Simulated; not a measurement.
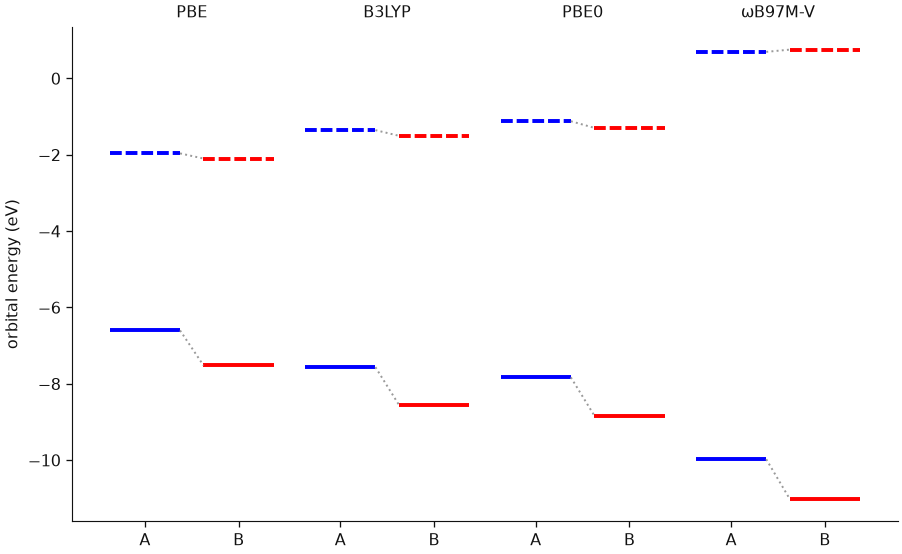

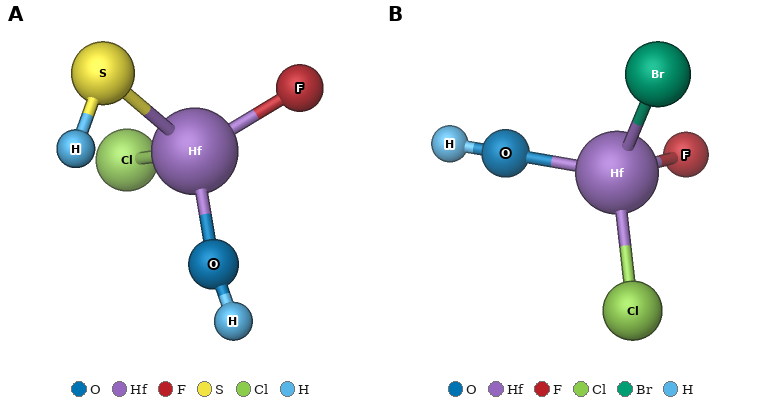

One change: A, HfH₂SOClF (SMILES [OH][Hf@]([F])([SH])[Cl]), becomes B, HfHOBrClF (SMILES [OH][Hf@]([F])([Cl])[Br]). SH on Hf is replaced by Br. HOMO (solid) and LUMO (dashed) computed in def2-TZVPP at PBE0-D4/def2-TZVP geometries, both minima by their frequencies, gas phase. Empty levels above zero depend strongly on the basis.

> What does the change do to HOMO and LUMO?

PBE: the HOMO falls by 0.92 eV, the LUMO falls by 0.14 eV, and the separation goes from 4.64 to 5.42 eV. B3LYP: the HOMO falls by 0.99 eV, the LUMO falls by 0.15 eV, and the separation goes from 6.21 to 7.05 eV. PBE0: the HOMO falls by 1.00 eV, the LUMO falls by 0.17 eV, and the separation goes from 6.71 to 7.54 eV. ωB97M-V: the HOMO falls by 1.04 eV, the LUMO rises by 0.06 eV, and the separation goes from 10.67 to 11.77 eV.

> Do the functionals agree on the effect?

Not on every direction; the HOMO shift lies between −1.04 and −0.92 eV and the LUMO shift between −0.17 and 0.06 eV, while the separations themselves differ by up to 6.3 eV between functionals.

Known limits of this run: core potentials past krypton; spin-orbit coupling is left out, and with Hf it can shift these values.
